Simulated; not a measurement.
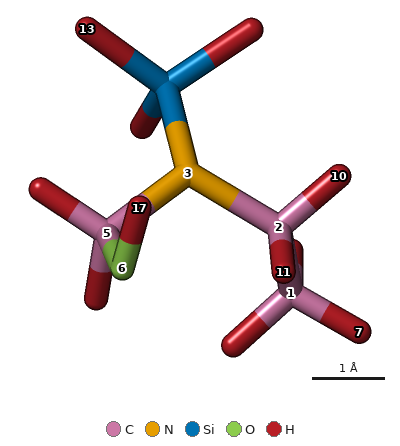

**Figure 1.** The structure as given in the input (stick view, seen at a tilt; atoms are numbered from 1 in the order of the input).

## Molecular dynamics, with input and output: C₃H₁₁NOSi (part 1 of 5)

- system: C₃H₁₁NOSi
- method: RKS BHLYP-D4/STO-3G

It belongs to a series of runs on one base structure; here: dynamics from the start. Figures and captions count atoms from 1; the log counts them from 0 in places.

The input:
```yaml
crystal:
  periodic: [false, false, false]
  atoms:
    - { symbol: C, position_ang: [-1.305529, -1.104539, 0.952153] }
    - { symbol: C, position_ang: [0.086409, -0.430381, 1.086503] }
    - { symbol: "N", position_ang: [0.592237, 0.235257, -0.139511] }
    - { symbol: Si, position_ang: [0.93208, -0.763842, -1.538703] }
    - { symbol: C, position_ang: [-0.044543, 1.550804, -0.361954] }
    - { symbol: O, position_ang: [0.259705, 2.462614, 0.717841] }
    - { symbol: H, position_ang: [-1.60505, -1.533397, 1.909857] }
    - { symbol: H, position_ang: [-2.061279, -0.377194, 0.650896] }
    - { symbol: H, position_ang: [-1.282707, -1.905353, 0.210225] }
    - { symbol: H, position_ang: [0.817922, -1.188203, 1.398029] }
    - { symbol: H, position_ang: [0.035935, 0.329263, 1.877726] }
    - { symbol: H, position_ang: [-0.247975, -1.231905, -2.211815] }
    - { symbol: H, position_ang: [1.690888, 0.027989, -2.459506] }
    - { symbol: H, position_ang: [1.687824, -1.894677, -1.09122] }
    - { symbol: H, position_ang: [0.312967, 1.936466, -1.337675] }
    - { symbol: H, position_ang: [-1.151044, 1.509815, -0.403245] }
    - { symbol: H, position_ang: [1.263161, 2.377185, 0.780601] }
basis:
  gaussian: { orbitals: STO-3G }
hamiltonian:
  xc: { name: BHLYP }
  dispersion: d4
md:
  timestep: 0.5
  n_steps: 263
  ensemble: nve
  temperature: 300.0
  initial_velocities: maxwell_boltzmann
  seed: 186037
```

Machine: 1 thread of Intel Xeon (Granite Rapids), 12 GiB of memory available, shared host.

Run as:
```bash
dft run input.yaml --threads 1 --pin off --max-ram 2048MiB --backend cpu --events-out ev --progress --plain --runs-dir out
```

What the program printed:
```
Engine: dft, x86_64-unknown-linux-gnu
Functional definition: BHLYP
  parameter a = 0.5
  exchange = (1 - a)*b88_x + a*exact_x
  correlation = lyp_c
673 factors; integrals over basis functions are off by at most 1.3e-5 eV
mean field evaluation 1: about -14521.5021 eV, gradient 2.6e1 eV
mean field evaluation 2: about -14522.9115 eV, gradient 1.6e1 eV
mean field evaluation 4: about -14523.6543 eV, gradient 3.5e-1 eV
mean field evaluation 8: about -14523.7231 eV, gradient 5.4e-3 eV
mean field -14523.72311332 eV, -533.7369798815 hartree, gradient 5.5e-5 eV, S^2 0.000000; 0 other end points of the search recorded, 0 dependent functions left out
the calculation of the forces begins
reference -14523.72326182 eV, -533.7369853386 hartree; 29, 29 occupied and 16, 16 virtual orbitals, 673 factors
md step     0: t =     0.00 fs  T =   300.0 K  F+E_penalty+E_count = -14524.16102497 eV  E_kin = 0.581670 eV  conserved = -14523.57935498 eV  (21 SCF iters)
these checks for a lower state are left out or cut short: starts, cluster_reference, orbital_swaps, neighbouring_geometries, increment
673 factors; integrals over basis functions are off by at most 1.3e-5 eV
mean field evaluation 16: about -14523.6875 eV, gradient 2.1e-1 eV
mean field -14523.68772192 eV, -533.7356792714 hartree, gradient 1.9e-5 eV, S^2 0.000000; 0 other end points of the search recorded, 0 dependent functions left out
the calculation of the forces begins
reference -14523.68787056 eV, -533.7356847340 hartree; 29, 29 occupied and 16, 16 virtual orbitals, 673 factors
md step     1: t =     0.50 fs  T =   282.1 K  F+E_penalty+E_count = -14524.12549118 eV  E_kin = 0.546914 eV  conserved = -14523.57857741 eV  (26 SCF iters, 3 dispersion substeps)
[... from here on the SCF iterations and repeated set-up lines of each step are left out, up to the last step ...]
md step     2: t =     1.00 fs  T =   235.3 K  F+E_penalty+E_count = -14524.03266335 eV  E_kin = 0.456283 eV  conserved = -14523.57638041 eV  (26 SCF iters, 3 dispersion substeps)
md step     3: t =     1.50 fs  T =   177.1 K  F+E_penalty+E_count = -14523.91706395 eV  E_kin = 0.343395 eV  conserved = -14523.57366852 eV  (26 SCF iters, 3 dispersion substeps)
md step     4: t =     2.00 fs  T =   128.5 K  F+E_penalty+E_count = -14523.82086103 eV  E_kin = 0.249154 eV  conserved = -14523.57170695 eV  (26 SCF iters, 3 dispersion substeps)
md step     5: t =     2.50 fs  T =   104.8 K  F+E_penalty+E_count = -14523.77449277 eV  E_kin = 0.203103 eV  conserved = -14523.57138996 eV  (19 SCF iters, 3 dispersion substeps)
md step     6: t =     3.00 fs  T =   108.6 K  F+E_penalty+E_count = -14523.78316610 eV  E_kin = 0.210536 eV  conserved = -14523.57263021 eV  (26 SCF iters, 3 dispersion substeps)
md step     7: t =     3.50 fs  T =   130.7 K  F+E_penalty+E_count = -14523.82792981 eV  E_kin = 0.253386 eV  conserved = -14523.57454362 eV  (26 SCF iters, 3 dispersion substeps)
md step     8: t =     4.00 fs  T =   156.1 K  F+E_penalty+E_count = -14523.87877327 eV  E_kin = 0.302580 eV  conserved = -14523.57619339 eV  (26 SCF iters, 3 dispersion substeps)
md step     9: t =     4.50 fs  T =   171.3 K  F+E_penalty+E_count = -14523.90914798 eV  E_kin = 0.332063 eV  conserved = -14523.57708493 eV  (26 SCF iters, 3 dispersion substeps)
md step    10: t =     5.00 fs  T =   168.8 K  F+E_penalty+E_count = -14523.90435022 eV  E_kin = 0.327235 eV  conserved = -14523.57711513 eV  (26 SCF iters, 3 dispersion substeps)
md step    11: t =     5.50 fs  T =   148.3 K  F+E_penalty+E_count = -14523.86381565 eV  E_kin = 0.287487 eV  conserved = -14523.57632844 eV  (26 SCF iters, 3 dispersion substeps)
md step    12: t =     6.00 fs  T =   116.4 K  F+E_penalty+E_count = -14523.80049385 eV  E_kin = 0.225633 eV  conserved = -14523.57486120 eV  (27 SCF iters, 3 dispersion substeps)
md step    13: t =     6.50 fs  T =    85.1 K  F+E_penalty+E_count = -14523.73813039 eV  E_kin = 0.165014 eV  conserved = -14523.57311684 eV  (27 SCF iters, 3 dispersion substeps)
md step    14: t =     7.00 fs  T =    68.3 K  F+E_penalty+E_count = -14523.70427796 eV  E_kin = 0.132412 eV  conserved = -14523.57186571 eV  (20 SCF iters, 3 dispersion substeps)
md step    15: t =     7.50 fs  T =    75.5 K  F+E_penalty+E_count = -14523.71823574 eV  E_kin = 0.146337 eV  conserved = -14523.57189865 eV  (20 SCF iters, 3 dispersion substeps)
md step    16: t =     8.00 fs  T =   106.3 K  F+E_penalty+E_count = -14523.77938658 eV  E_kin = 0.206027 eV  conserved = -14523.57336006 eV  (22 SCF iters, 3 dispersion substeps)
md step    17: t =     8.50 fs  T =   149.5 K  F+E_penalty+E_count = -14523.86537008 eV  E_kin = 0.289876 eV  conserved = -14523.57549422 eV  (27 SCF iters, 3 dispersion substeps)
md step    18: t =     9.00 fs  T =   188.9 K  F+E_penalty+E_count = -14523.94345021 eV  E_kin = 0.366265 eV  conserved = -14523.57718568 eV  (26 SCF iters, 3 dispersion substeps)
md step    19: t =     9.50 fs  T =   211.2 K  F+E_penalty+E_count = -14523.98729613 eV  E_kin = 0.409559 eV  conserved = -14523.57773690 eV  (26 SCF iters, 3 dispersion substeps)
md step    20: t =    10.00 fs  T =   211.8 K  F+E_penalty+E_count = -14523.98783301 eV  E_kin = 0.410661 eV  conserved = -14523.57717229 eV  (26 SCF iters, 3 dispersion substeps)
md step    21: t =    10.50 fs  T =   194.6 K  F+E_penalty+E_count = -14523.95336300 eV  E_kin = 0.377389 eV  conserved = -14523.57597450 eV  (26 SCF iters, 3 dispersion substeps)
md step    22: t =    11.00 fs  T =   169.1 K  F+E_penalty+E_count = -14523.90245430 eV  E_kin = 0.327792 eV  conserved = -14523.57466185 eV  (26 SCF iters, 3 dispersion substeps)
md step    23: t =    11.50 fs  T =   145.5 K  F+E_penalty+E_count = -14523.85572939 eV  E_kin = 0.282109 eV  conserved = -14523.57361996 eV  (27 SCF iters, 3 dispersion substeps)
md step    24: t =    12.00 fs  T =   132.2 K  F+E_penalty+E_count = -14523.82943022 eV  E_kin = 0.256281 eV  conserved = -14523.57314936 eV  (27 SCF iters, 3 dispersion substeps)
md step    25: t =    12.50 fs  T =   132.7 K  F+E_penalty+E_count = -14523.83062811 eV  E_kin = 0.257226 eV  conserved = -14523.57340198 eV  (27 SCF iters, 3 dispersion substeps)
md step    26: t =    13.00 fs  T =   144.9 K  F+E_penalty+E_count = -14523.85507975 eV  E_kin = 0.280854 eV  conserved = -14523.57422595 eV  (26 SCF iters, 3 dispersion substeps)
md step    27: t =    13.50 fs  T =   162.2 K  F+E_penalty+E_count = -14523.88963587 eV  E_kin = 0.314401 eV  conserved = -14523.57523506 eV  (27 SCF iters, 3 dispersion substeps)
md step    28: t =    14.00 fs  T =   176.4 K  F+E_penalty+E_count = -14523.91814178 eV  E_kin = 0.342080 eV  conserved = -14523.57606205 eV  (27 SCF iters, 3 dispersion substeps)
md step    29: t =    14.50 fs  T =   180.9 K  F+E_penalty+E_count = -14523.92729985 eV  E_kin = 0.350818 eV  conserved = -14523.57648217 eV  (26 SCF iters, 3 dispersion substeps)
md step    30: t =    15.00 fs  T =   172.4 K  F+E_penalty+E_count = -14523.91053387 eV  E_kin = 0.334176 eV  conserved = -14523.57635790 eV  (26 SCF iters, 3 dispersion substeps)
md step    31: t =    15.50 fs  T =   152.0 K  F+E_penalty+E_count = -14523.87032339 eV  E_kin = 0.294715 eV  conserved = -14523.57560824 eV  (26 SCF iters, 3 dispersion substeps)
md step    32: t =    16.00 fs  T =   126.3 K  F+E_penalty+E_count = -14523.81917775 eV  E_kin = 0.244824 eV  conserved = -14523.57435368 eV  (27 SCF iters, 3 dispersion substeps)
md step    33: t =    16.50 fs  T =   105.3 K  F+E_penalty+E_count = -14523.77722435 eV  E_kin = 0.204141 eV  conserved = -14523.57308307 eV  (23 SCF iters, 3 dispersion substeps)
md step    34: t =    17.00 fs  T =    99.0 K  F+E_penalty+E_count = -14523.76439750 eV  E_kin = 0.191897 eV  conserved = -14523.57250088 eV  (27 SCF iters, 3 dispersion substeps)
md step    35: t =    17.50 fs  T =   111.9 K  F+E_penalty+E_count = -14523.78987958 eV  E_kin = 0.216886 eV  conserved = -14523.57299316 eV  (27 SCF iters, 3 dispersion substeps)
md step    36: t =    18.00 fs  T =   140.3 K  F+E_penalty+E_count = -14523.84640286 eV  E_kin = 0.272115 eV  conserved = -14523.57428770 eV  (27 SCF iters, 3 dispersion substeps)
md step    37: t =    18.50 fs  T =   174.5 K  F+E_penalty+E_count = -14523.91408021 eV  E_kin = 0.338321 eV  conserved = -14523.57575971 eV  (26 SCF iters, 3 dispersion substeps)
md step    38: t =    19.00 fs  T =   202.5 K  F+E_penalty+E_count = -14523.96964903 eV  E_kin = 0.392724 eV  conserved = -14523.57692531 eV  (26 SCF iters, 3 dispersion substeps)
md step    39: t =    19.50 fs  T =   215.0 K  F+E_penalty+E_count = -14523.99431452 eV  E_kin = 0.416813 eV  conserved = -14523.57750191 eV  (26 SCF iters, 3 dispersion substeps)
md step    40: t =    20.00 fs  T =   207.1 K  F+E_penalty+E_count = -14523.97876989 eV  E_kin = 0.401516 eV  conserved = -14523.57725413 eV  (26 SCF iters, 3 dispersion substeps)
md step    41: t =    20.50 fs  T =   181.0 K  F+E_penalty+E_count = -14523.92696049 eV  E_kin = 0.350872 eV  conserved = -14523.57608835 eV  (26 SCF iters, 3 dispersion substeps)
md step    42: t =    21.00 fs  T =   145.9 K  F+E_penalty+E_count = -14523.85716163 eV  E_kin = 0.282849 eV  conserved = -14523.57431270 eV  (26 SCF iters, 3 dispersion substeps)
md step    43: t =    21.50 fs  T =   115.6 K  F+E_penalty+E_count = -14523.79686183 eV  E_kin = 0.224193 eV  conserved = -14523.57266902 eV  (27 SCF iters, 3 dispersion substeps)
md step    44: t =    22.00 fs  T =   102.8 K  F+E_penalty+E_count = -14523.77133134 eV  E_kin = 0.199380 eV  conserved = -14523.57195096 eV  (27 SCF iters, 3 dispersion substeps)
md step    45: t =    22.50 fs  T =   113.0 K  F+E_penalty+E_count = -14523.79161406 eV  E_kin = 0.219131 eV  conserved = -14523.57248287 eV  (21 SCF iters, 3 dispersion substeps)
md step    46: t =    23.00 fs  T =   142.1 K  F+E_penalty+E_count = -14523.84950801 eV  E_kin = 0.275553 eV  conserved = -14523.57395468 eV  (26 SCF iters, 3 dispersion substeps)
md step    47: t =    23.50 fs  T =   178.6 K  F+E_penalty+E_count = -14523.92203830 eV  E_kin = 0.346311 eV  conserved = -14523.57572717 eV  (26 SCF iters, 3 dispersion substeps)
md step    48: t =    24.00 fs  T =   208.4 K  F+E_penalty+E_count = -14523.98124232 eV  E_kin = 0.404037 eV  conserved = -14523.57720553 eV  (26 SCF iters, 3 dispersion substeps)
md step    49: t =    24.50 fs  T =   219.6 K  F+E_penalty+E_count = -14524.00378713 eV  E_kin = 0.425836 eV  conserved = -14523.57795155 eV  (26 SCF iters, 3 dispersion substeps)
md step    50: t =    25.00 fs  T =   206.6 K  F+E_penalty+E_count = -14523.97830205 eV  E_kin = 0.400654 eV  conserved = -14523.57764780 eV  (26 SCF iters, 3 dispersion substeps)
md step    51: t =    25.50 fs  T =   172.4 K  F+E_penalty+E_count = -14523.91041407 eV  E_kin = 0.334226 eV  conserved = -14523.57618831 eV  (22 SCF iters, 3 dispersion substeps)
md step    52: t =    26.00 fs  T =   128.9 K  F+E_penalty+E_count = -14523.82384442 eV  E_kin = 0.249888 eV  conserved = -14523.57395612 eV  (27 SCF iters, 3 dispersion substeps)
md step    53: t =    26.50 fs  T =    93.8 K  F+E_penalty+E_count = -14523.75377355 eV  E_kin = 0.181838 eV  conserved = -14523.57193557 eV  (27 SCF iters, 3 dispersion substeps)
md step    54: t =    27.00 fs  T =    82.6 K  F+E_penalty+E_count = -14523.73148213 eV  E_kin = 0.160229 eV  conserved = -14523.57125292 eV  (20 SCF iters, 3 dispersion substeps)
md step    55: t =    27.50 fs  T =   100.6 K  F+E_penalty+E_count = -14523.76743811 eV  E_kin = 0.195094 eV  conserved = -14523.57234382 eV  (20 SCF iters, 3 dispersion substeps)
md step    56: t =    28.00 fs  T =   139.4 K  F+E_penalty+E_count = -14523.84481646 eV  E_kin = 0.270222 eV  conserved = -14523.57459407 eV  (26 SCF iters, 3 dispersion substeps)
md step    57: t =    28.50 fs  T =   181.4 K  F+E_penalty+E_count = -14523.92859927 eV  E_kin = 0.351756 eV  conserved = -14523.57684299 eV  (26 SCF iters, 3 dispersion substeps)
md step    58: t =    29.00 fs  T =   208.9 K  F+E_penalty+E_count = -14523.98320544 eV  E_kin = 0.405053 eV  conserved = -14523.57815244 eV  (26 SCF iters, 3 dispersion substeps)
md step    59: t =    29.50 fs  T =   211.0 K  F+E_penalty+E_count = -14523.98735506 eV  E_kin = 0.409200 eV  conserved = -14523.57815491 eV  (26 SCF iters, 3 dispersion substeps)
md step    60: t =    30.00 fs  T =   187.4 K  F+E_penalty+E_count = -14523.94039758 eV  E_kin = 0.363427 eV  conserved = -14523.57697028 eV  (26 SCF iters, 3 dispersion substeps)
md step    61: t =    30.50 fs  T =   147.3 K  F+E_penalty+E_count = -14523.86072983 eV  E_kin = 0.285688 eV  conserved = -14523.57504191 eV  (26 SCF iters, 3 dispersion substeps)
md step    62: t =    31.00 fs  T =   106.0 K  F+E_penalty+E_count = -14523.77861348 eV  E_kin = 0.205547 eV  conserved = -14523.57306669 eV  (27 SCF iters, 3 dispersion substeps)
md step    63: t =    31.50 fs  T =    79.0 K  F+E_penalty+E_count = -14523.72495034 eV  E_kin = 0.153110 eV  conserved = -14523.57184056 eV  (21 SCF iters, 3 dispersion substeps)
md step    64: t =    32.00 fs  T =    75.8 K  F+E_penalty+E_count = -14523.71886776 eV  E_kin = 0.146977 eV  conserved = -14523.57189051 eV  (20 SCF iters, 3 dispersion substeps)
md step    65: t =    32.50 fs  T =    96.2 K  F+E_penalty+E_count = -14523.75968990 eV  E_kin = 0.186543 eV  conserved = -14523.57314664 eV  (20 SCF iters, 3 dispersion substeps)
md step    66: t =    33.00 fs  T =   130.5 K  F+E_penalty+E_count = -14523.82797725 eV  E_kin = 0.252969 eV  conserved = -14523.57500864 eV  (27 SCF iters, 3 dispersion substeps)
md step    67: t =    33.50 fs  T =   164.0 K  F+E_penalty+E_count = -14523.89471854 eV  E_kin = 0.318008 eV  conserved = -14523.57671072 eV  (26 SCF iters, 3 dispersion substeps)
md step    68: t =    34.00 fs  T =   183.5 K  F+E_penalty+E_count = -14523.93338274 eV  E_kin = 0.355765 eV  conserved = -14523.57761745 eV  (26 SCF iters, 3 dispersion substeps)
md step    69: t =    34.50 fs  T =   181.9 K  F+E_penalty+E_count = -14523.93009320 eV  E_kin = 0.352725 eV  conserved = -14523.57736807 eV  (22 SCF iters, 3 dispersion substeps)
md step    70: t =    35.00 fs  T =   161.5 K  F+E_penalty+E_count = -14523.88922814 eV  E_kin = 0.313208 eV  conserved = -14523.57601974 eV  (26 SCF iters, 3 dispersion substeps)
md step    71: t =    35.50 fs  T =   133.1 K  F+E_penalty+E_count = -14523.83214652 eV  E_kin = 0.257985 eV  conserved = -14523.57416182 eV  (26 SCF iters, 3 dispersion substeps)
md step    72: t =    36.00 fs  T =   110.9 K  F+E_penalty+E_count = -14523.78774320 eV  E_kin = 0.215009 eV  conserved = -14523.57273429 eV  (26 SCF iters, 3 dispersion substeps)
md step    73: t =    36.50 fs  T =   106.0 K  F+E_penalty+E_count = -14523.77804664 eV  E_kin = 0.205577 eV  conserved = -14523.57246968 eV  (27 SCF iters, 3 dispersion substeps)
md step    74: t =    37.00 fs  T =   120.6 K  F+E_penalty+E_count = -14523.80718366 eV  E_kin = 0.233795 eV  conserved = -14523.57338823 eV  (26 SCF iters, 3 dispersion substeps)
md step    75: t =    37.50 fs  T =   147.6 K  F+E_penalty+E_count = -14523.86097057 eV  E_kin = 0.286115 eV  conserved = -14523.57485540 eV  (27 SCF iters, 3 dispersion substeps)
md step    76: t =    38.00 fs  T =   175.5 K  F+E_penalty+E_count = -14523.91631904 eV  E_kin = 0.340198 eV  conserved = -14523.57612063 eV  (27 SCF iters, 3 dispersion substeps)
md step    77: t =    38.50 fs  T =   193.9 K  F+E_penalty+E_count = -14523.95278180 eV  E_kin = 0.376027 eV  conserved = -14523.57675453 eV  (27 SCF iters, 3 dispersion substeps)
md step    78: t =    39.00 fs  T =   197.5 K  F+E_penalty+E_count = -14523.95963754 eV  E_kin = 0.382952 eV  conserved = -14523.57668582 eV  (27 SCF iters, 3 dispersion substeps)
md step    79: t =    39.50 fs  T =   186.4 K  F+E_penalty+E_count = -14523.93749004 eV  E_kin = 0.361460 eV  conserved = -14523.57602967 eV  (27 SCF iters, 3 dispersion substeps)
md step    80: t =    40.00 fs  T =   165.9 K  F+E_penalty+E_count = -14523.89661121 eV  E_kin = 0.321625 eV  conserved = -14523.57498604 eV  (26 SCF iters, 3 dispersion substeps)
md step    81: t =    40.50 fs  T =   144.2 K  F+E_penalty+E_count = -14523.85355192 eV  E_kin = 0.279679 eV  conserved = -14523.57387331 eV  (27 SCF iters, 3 dispersion substeps)
md step    82: t =    41.00 fs  T =   130.3 K  F+E_penalty+E_count = -14523.82582213 eV  E_kin = 0.252683 eV  conserved = -14523.57313936 eV  (27 SCF iters, 3 dispersion substeps)
md step    83: t =    41.50 fs  T =   129.8 K  F+E_penalty+E_count = -14523.82487229 eV  E_kin = 0.251702 eV  conserved = -14523.57317005 eV  (27 SCF iters, 3 dispersion substeps)
md step    84: t =    42.00 fs  T =   142.6 K  F+E_penalty+E_count = -14523.85037656 eV  E_kin = 0.276401 eV  conserved = -14523.57397510 eV  (27 SCF iters, 3 dispersion substeps)
```

Run time: the BHLYP-D4/STO-3G dynamics run behind this (17 atoms in its input) took 10 min of wall time on one thread of Intel Xeon 6975P-C (Granite Rapids). The machine was shared with other jobs. The program was a development build.
